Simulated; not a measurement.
# Quasiparticle gap of PtS2 (1T monolayer), part 2 of 2

How far does one-shot GW move the PBE gap of PtS2 (1T monolayer)?

PBE, then G0W0 on it, plane waves, PAW. Known limits of the many-body steps: not at the basis limit; coarse mesh for a sheet; no spin polarisation; d states lean on the start; no spin-orbit coupling.

So far. Step 3 (Bands along the symmetry lines): The gap is indirect, with the least direct gap 0.12 eV higher.

## (4) The quasiparticle correction

Now the one-shot GW correction: screening in the RPA, then the self-energy of the levels asked for. This step takes PAW set soft_1 files.

This step: G0W0 on PBE, plane waves, PAW; PAW set soft_1.

input.yaml

```yaml
crystal:
  lattice:
    - [3.5414836412, 0.0, 0.0]
    - [-1.7707418206, 3.0670148003, 0.0]
    - [0.0, 0.0, 28.2]
  atoms:
    - { symbol: Pt, position: [0.0, 0.0, 0.5] }
    - { symbol: S, position: [0.3333333333, 0.6666666667, 0.5440355586] }
    - { symbol: S, position: [0.6666666667, 0.3333333333, 0.4559644414] }
  periodic: [true, true, false]
kpoints:
  mp_grid: { grid: [6, 6, 1] }
hamiltonian:
  xc: pbe
  pseudopotentials: { kind: paw, paw: { folder: soft_1 } }
scf:
  occupations: { method: fixed }
  convergence: { dr2_threshold: 1.0e-10 }
gw:
  n_empty_bands: 451
  ecut_chi: 75.0
  qp_bands: [v2, c2]
  qp_kpoints: band_edges
  screening: { model: contour_deformation }
```

The run is started by

```sh
dft run input.yaml --threads 4 --pin off --max-ram 17510MiB --backend cpu --events-out ev --progress --plain --runs-dir out
```

Numbers of over 12 decimals in the logs are rounded to 6 here.

What it wrote:

```text
[...]
Crystal: 3 atoms, lattice volume = 306.302 Å³
Basis set: ecut = 420 eV, 5945 PW (Γ)
Bands: 19, of which v1, the nominal top of the filled ones, is band 15 counted from 1 (14 counted from 0)
Symmetry: 12 space group operations
[...]
k-points: 7 of 36
[...]
SCF iter   1: F=—  HF=-14331.269527 eV  |F-HF|=—  |Δ(HF+E_count)|=         —  Δρ=4.34e-2  dr2=7.02e0  ethr=3.10e-3  ⟨swp⟩=7.4  Hψ=866  notcnv=0  defer=13
[...]
SCF iter  11: F=-14329.938232 eV  HF=-14329.938232 eV  |F-HF|=7.28e-12  |Δ(HF+E_count)|=  3.71e-10  Δρ=8.96e-8  dr2=4.47e-11  ethr=1.00e-12  ⟨swp⟩=16.6  Hψ=1248  notcnv=0
SCF 1 converged in 11 iterations: F = -14329.938232 eV  dr2 = 4.47e-11
[...]
G₀W₀ screening: q 1/7
[... further progress lines ...]
SCF converged after 11 iterations
Free energy (F): -14329.938232 eV
[...]
Internal energy: -14329.938232 eV  (E = F + TS)
E sigma→0 (E₀):  -14329.938232 eV
Fermi energy:    -6.361809 eV
[...]
--- Band table (eV; the first three rows and the last of 7) ---
  k-point 0: bands = [... 11 lower, -7.1736, -7.0592, -6.5914, -6.5914, -3.1066, -3.1066, -0.9152, -0.5577]
  k-point 1: bands = [... 11 lower, -8.0823, -6.6554, -6.5233, -6.3691, -4.2808, -3.4440, -0.2270, -0.0345]
  k-point 2: bands = [... 11 lower, -8.4689, -7.5309, -7.1639, -6.7909, -4.1524, -3.4843, -0.6169, 1.0073]
  k-point 6: bands = [... 11 lower, -8.8130, -8.6499, -7.0465, -7.0465, -4.1750, -4.1750, 0.5215, 2.6079]
--- G₀W₀: contour deformation, 7 samples at zero and on the imaginary axis and 1 off it, 36 q-points, 451 empty bands' worth ---
  eigenvalues of the whole cell's RPA ε∞ on this k-mesh (on a slab, of 1 + 4πα/V) = 1.1518, 3.4460, 3.4460; static W/v taken at q = 0 is 0.505474
  bands read: the sum over 466 bands ends inside a degenerate multiplet in 1 slot, whose members it reads at an even weight; the widest, k=0: bands 466 to 467 (counted from 1) at 1/2 each
  gw.qp_kpoints: band_edges: 6 of 7 stored k-points solved, in 1 pass; an edge of the gap read off the rows below is read off those points alone
    valence top: of the k-points left out ik 3 came nearest to being solved in a further pass, in band 15 (counted from 1, as in the quasiparticle table): it holds the edge there only if its correction is more favourable than any solved in that band by at least 1.365 eV; those differ by 0.074 eV
    conduction bottom: of the k-points left out ik 3 came nearest to being solved in a further pass, in band 16 (counted from 1, as in the quasiparticle table): it holds the edge there only if its correction is more favourable than any solved in that band by at least 0.813 eV; those differ by 0.061 eV
    ik  band        ε_KS         Σx   Σc(E_QP)       V_xc       Z   E_QP_lin       E_QP  E_QP is
     0    14     -6.5914   -18.2854     1.6020   -16.3569  0.7147    -6.9213    -6.9180  root
     0    15     -6.5914   -18.2854     1.6020   -16.3569  0.7147    -6.9213    -6.9180  root
     0    16     -3.1066   -16.8649    -3.2335   -20.8220  0.6950    -2.3502    -2.3830  root
     0    17     -3.1066   -16.8649    -3.2335   -20.8220  0.6950    -2.3502    -2.3830  root
     1    14     -6.5233   -20.3636     1.9993   -18.0281  0.7172    -6.8630    -6.8594  root
     1    15     -6.3691   -23.1560     2.6825   -20.0957  0.7146    -6.7515    -6.7468  root
     1    16     -4.2808   -16.2214    -2.7753   -19.6590  0.7282    -3.6044    -3.6185  root
     1    17     -3.4440   -16.3573    -3.2174   -20.3067  0.7044    -2.6866    -2.7119  root
     2    14     -7.1639   -22.7216     2.7253   -19.6272  0.7099    -7.5382    -7.5331  root
     2    15     -6.7909   -22.1953     2.7747   -19.0203  0.7038    -7.1972    -7.1911  root
     2    16     -4.1524   -16.7612    -2.9056   -20.3411  0.7225    -3.4625    -3.4781  root
     2    17     -3.4843   -16.3585    -3.2956   -20.3912  0.7026    -2.7215    -2.7472  root
     4    14     -6.8138   -24.6060     3.1615   -21.0582  0.7067    -7.2057    -7.2001  root
     4    15     -6.3618   -20.7628     2.2436   -18.1412  0.7134    -6.7444    -6.7398  root
     4    16     -4.2518   -15.3777    -2.9567   -19.0023  0.7246    -3.5690    -3.5839  root
     4    17     -4.1371   -16.5749    -3.0447   -20.3238  0.7220    -3.4155    -3.4328  root
     5    14     -7.6211   -22.7148     3.2177   -19.0917  0.6867    -8.0351    -8.0266  root
     5    15     -6.7930   -23.4598     2.8950   -20.1803  0.7086    -7.1829    -7.1776  root
     5    16     -4.1828   -15.9901    -2.9498   -19.6141  0.7216    -3.4929    -3.5086  root
     5    17     -3.6557   -17.1427    -3.3831   -21.2638  0.7067    -2.8936    -2.9178  root
     6    14     -7.0465   -25.6496     3.4836   -21.7720  0.7029    -7.4466    -7.4405  root
     6    15     -7.0465   -25.6496     3.4836   -21.7720  0.7029    -7.4466    -7.4405  root
     6    16     -4.1750   -16.2100    -3.1321   -20.0417  0.7195    -3.4579    -3.4754  root
     6    17     -4.1750   -16.2100    -3.1321   -20.0417  0.7195    -3.4579    -3.4754  root
```

Wall time 1.9 min (4 threads of Arm Neoverse V1, shared host); peak memory 2.5 GiB.

This step gave:

```yaml
bands_summed: 466
plane_waves_in_the_screening_matrix: 477
q_points_in_the_mesh: 36
g0w0_gap_on_the_mesh: 3.121 eV
k_of_the_valence_top: 0.1667, 0.1667, 0
k_of_the_conduction_bottom: 0, 0.1667, 0
starting_gap_on_the_mesh: 2.081 eV
z_at_the_valence_top: 0.7134
z_at_the_conduction_bottom: 0.7282
least_direct_g0w0_gap_on_the_computed_points: 3.128 eV
```

The gap on the mesh goes from 2.08 eV to 3.12 eV, a correction of +1.04 eV. Between the two edge states, bare exchange in place of the xc potential would open the gap by 6.06 eV, and correlation takes back 5.02 eV. The start differs from the 1.82 eV found before because this mesh misses an edge.

Limits: finite bands, cutoff and mesh; coarse mesh for a sheet; no spin polarisation; d states lean on the start; no spin-orbit coupling. v1 is the top filled band, c1 the lowest empty one. Levels before and after the correction, in eV, zero at the valence-band top of each column:

|  | conduction bottom | valence top |
| --- | --- | --- |
| Kohn-Sham | 2.08 | 0.00 |
| G0W0 | 3.12 | 0.00 |

|  | level | occupation | energy (eV) |
| --- | --- | --- | --- |
| Kohn-Sham | (0 0.167 0) v2 | 2 | -0.161 |
| Kohn-Sham | (0 0.167 0) v1 | 2 | -0.007 |
| Kohn-Sham | (0 0.167 0) c1 | 0 | 2.081 |
| Kohn-Sham | (0 0.167 0) c2 | 0 | 2.918 |
| Kohn-Sham | (0.167 0.167 0) v2 | 2 | -0.452 |
| Kohn-Sham | (0.167 0.167 0) v1 | 2 | 0.000 |
| Kohn-Sham | (0.167 0.167 0) c1 | 0 | 2.110 |
| Kohn-Sham | (0.167 0.167 0) c2 | 0 | 2.225 |
| G0W0 | (0 0.167 0) v2 | 2 | -0.120 |
| G0W0 | (0 0.167 0) v1 | 2 | -0.007 |
| G0W0 | (0 0.167 0) c1 | 0 | 3.121 |
| G0W0 | (0 0.167 0) c2 | 0 | 4.028 |
| G0W0 | (0.167 0.167 0) v2 | 2 | -0.460 |
| G0W0 | (0.167 0.167 0) v1 | 2 | 0.000 |
| G0W0 | (0.167 0.167 0) c1 | 0 | 3.156 |
| G0W0 | (0.167 0.167 0) c2 | 0 | 3.307 |

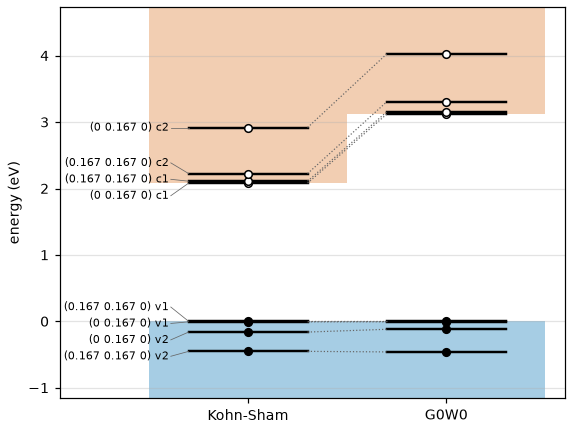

Levels before and after the correction. Shaded: valence and conduction bands. Filled marks are occupied levels, open marks empty ones.

The parts of the quasiparticle energy at the two band edges (eV; QP = start + Σx + Σc − Vxc):

| run | edge | start | Σx | Σc | Vxc | Z | QP |
| --- | --- | --- | --- | --- | --- | --- | --- |
| G0W0 | valence top | -6.36 | -20.76 | 2.24 | -18.14 | 0.71 | -6.74 |
| G0W0 | conduction bottom | -4.28 | -16.22 | -2.78 | -19.66 | 0.73 | -3.62 |

## (5) Spin-orbit coupling

Spin-orbit coupling can split or shift the edges; a non-collinear run measures by how much.

This step: DFT, PBE with spin-orbit coupling, plane waves, PAW; PAW set soft_1.

input.yaml

```yaml
crystal:
  lattice:
    - [3.5414836412, 0.0, 0.0]
    - [-1.7707418206, 3.0670148003, 0.0]
    - [0.0, 0.0, 28.2]
  atoms:
    - { symbol: Pt, position: [0.0, 0.0, 0.5] }
    - { symbol: S, position: [0.3333333333, 0.6666666667, 0.5440355586] }
    - { symbol: S, position: [0.6666666667, 0.3333333333, 0.4559644414] }
  periodic: [true, true, false]
kpoints:
  mp_grid: { grid: [6, 6, 1] }
  band_path:
    path:
      - [0.0, 0.0, 0.0]
      - [0.5, 0.0, 0.0]
      - [0.3333333333, 0.3333333333, 0.0]
      - [0.15, 0.0, 0.0]
      - [0.25, 0.0, 0.0]
      - [0.2, 0.0, 0.0]
    npoints: 1
hamiltonian:
  xc: pbe
  pseudopotentials: { kind: paw_fr, paw: { folder: soft_1 } }
scf:
  occupations: { method: fixed }
  n_extra_bands: 10
magnetization:
  noncollinear: true
  spin_orbit: true
output:
  eigenvalues: true
  forces: true
  stress: true
```

What it wrote:

```text
[...]
non-collinear run that drives no moment, with spin-orbit: no starting moment large enough to seed its density (crystal.atoms[].spin), no starting occupations that ask for one, no magnetisation constraint and no magnetic field, so the semilocal B_xc is pinned to zero
Crystal: 3 atoms, lattice volume = 306.302 Å³
Basis set: ecut = 420 eV, 5945 PW (Γ), exchange–correlation on 48×48×384 points (8 copies of the dense FFT grid, shifted against one another)
Bands: 40, of which v1, the nominal top of the filled ones, is band 30 counted from 1 (29 counted from 0)
Symmetry: 12 space group operations + 12 with time reversal
[...]
k-points: 7 of 36
Projection manifold: j_resolved (fully-relativistic pseudo-atomic orbitals)
[...]
SCF iter   1: F=—  HF=-14366.114445 eV  |F-HF|=—  |Δ(HF+E_count)|=         —  Δρ=4.46e-2  dr2=7.70e0  dr2_m=0.00e0 (ungated)  ethr=3.10e-3  |M|=0.00e0 ∫|m|=0.00e0 μB  |m|>n=0.0e0 m-floor=0.0e0 τ_xc=0.0e0  β_m=0.30  ⟨swp⟩=7.6  Hψ=798  notcnv=0  defer=42
[...]
SCF iter   8: F=-14364.640617 eV  HF=-14364.640617 eV  |F-HF|=1.05e-8  |Δ(HF+E_count)|=   1.40e-7  Δρ=4.74e-6  dr2=4.64e-8  dr2_m=0.00e0 (ungated)  ethr=3.33e-10  |M|=0.00e0 ∫|m|=0.00e0 μB  |m|>n=0.0e0 m-floor=0.0e0 τ_xc=0.0e0  ⟨swp⟩=34.6  Hψ=1851  notcnv=0
SCF 1 converged in 8 iterations: F = -14364.640617 eV  dr2 = 4.64e-8
[...]
SCF converged after 8 iterations
Magnetization: |M| = 0.0000 μB,  M = (+0.0000, +0.0000, +0.0000) μB
Absolute magnetization: 0.0000 μB (∫|m|)
  site 0: m = (+0.0000, +0.0000, +0.0000) μB, |m| = 0.0000 μB  (R = 0.99 Å)
  site 1: m = (+0.0000, +0.0000, +0.0000) μB, |m| = 0.0000 μB  (R = 0.99 Å)
  site 2: m = (+0.0000, +0.0000, +0.0000) μB, |m| = 0.0000 μB  (R = 0.99 Å)
Free energy (F): -14364.640617 eV
[...]
Internal energy: -14364.640617 eV  (E = F + TS)
E sigma→0 (E₀):  -14364.640617 eV
Fermi energy:    -6.288492 eV
[...]
--- Forces (eV/Å), atoms counted from 1 ---
  atom   1  Pt    -0.00000000     0.00000000     0.00000000
  atom   2  S     -0.00000000    -0.00000000     0.08879710
  atom   3  S      0.00000000     0.00000000    -0.08879710
  max |Σ_I F_I| component: 1.73e-18 eV/Å
--- 2D stress c σ (N/m, compression-positive) ---
        1.307137      -0.000000       0.000000
        0.000000       1.307137       0.000000
        0.000000       0.000000       0.000000
  P = ½ c Tr σ = 1.3071 N/m
--- Band table (eV; the first three rows and the last of 7) ---
  k-point 0: bands = [... 26 lower, -6.7191, -6.7191, -6.5061, -6.5061, -3.2299, -3.2299, -2.9748, -2.9748, ... 6 higher]
  k-point 1: bands = [... 26 lower, -6.5729, -6.5729, -6.2885, -6.2885, -4.2698, -4.2698, -3.4267, -3.4267, ... 6 higher]
  k-point 2: bands = [... 26 lower, -7.1582, -7.1582, -6.6969, -6.6969, -4.1309, -4.1309, -3.4677, -3.4677, ... 6 higher]
  k-point 6: bands = [... 26 lower, -7.1366, -7.1366, -6.9387, -6.9387, -4.1938, -4.1938, -4.1022, -4.1022, ... 6 higher]
  ° read free of the cell's end (the report's vacuum.weakly_bound_levels)
```

Elapsed: 9.5 s, on 4 threads; peak memory 1.1 GiB; 36 s of CPU time.

Numbers from this step:

```
gap                             : 1.779 eV
valence top at                  : k = (0.150, 0.000, 0.000)
conduction bottom at            : k = (0.250, 0.000, 0.000)
least direct gap                : 1.860 eV
cell height                     : 28.20 Å
thickness between outer atoms   : 2.484 Å
ionisation potential (top face) : 6.288 eV
electron affinity (top face)    : 4.509 eV
```

The gap stands −0.04 eV against PBE.

With spin-orbit coupling the PBE gap goes from 1.819 eV to 1.779 eV, a change of −0.040 eV, read at the same corners and edge points and on the mesh. Added to the G0W0 gap, 3.121 eV, it gives 3.082 eV.

## (6) Summary of results

| Quantity | Value |
| --- | --- |
| PBE gap | 1.82 eV, indirect |
| G0W0 gap on the mesh | 3.12 eV, from k = (0.167, 0.167, 0.000) to k = (0.000, 0.167, 0.000) |
| with the spin-orbit change | 3.08 eV |
| GW settings | 6×6×1 mesh, 451 empty bands, screening to 75 eV, PAW set soft_1 files |
| known limits | not at the basis limit; coarse mesh for a sheet; no spin polarisation; d states lean on the start |

In words: The starting gap on the GW mesh lies 0.26 eV above that of the first step, which used other files or more points, so the gap over the zone is lower by roughly that much. G0W0 changes the gap by +1.04 eV, from 2.08 eV to 3.12 eV on the mesh: the valence edge shifts by −0.38 eV and the conduction edge by +0.66 eV on the run's own scale; in a sheet such absolute shifts are far from their band limit. Z is 0.71 and 0.73 at the edges, as usual for well-defined quasiparticles. The GW step took 1.9 min, about 49 times the 2.3 s of the PBE step. The run is at finite bands, cutoff and mesh; with a second rung (197 bands and 41 eV gave 3.08 eV, 466 bands and 75 eV 3.12 eV), a line in one over the bands estimates the limit at 3.15 eV on this mesh. The mesh in the plane is coarse for a sheet; gap and any exciton binding can still move on denser ones. The runs have no spin polarisation. For a closed low-spin shell that is the natural state; where a d or f shell is open it is a constraint, and the gap is then not the crystal's own. With d states at the gap, one-shot GW leans hard on its start.

[Paths, hosts, dates, memory and timing lines, banners, echoed tables and standing remarks are left out of the program output.]

[Logs are printed without paths, hosts, clocks, repeated set-up lines and the standing remarks that a program may print on its own settings, such as how far it seeks lower states.]

[Runs of the session that timed out or met a known fault of the program may be left out.]

[Cells called generated may have been cut or substituted from an entry of the Crystallography Open Database or the Materials Project.]

[Hosts, paths, dates, database ids (printed as entryN), source tags and the programs' standing remarks are cut or masked in the printed files.]
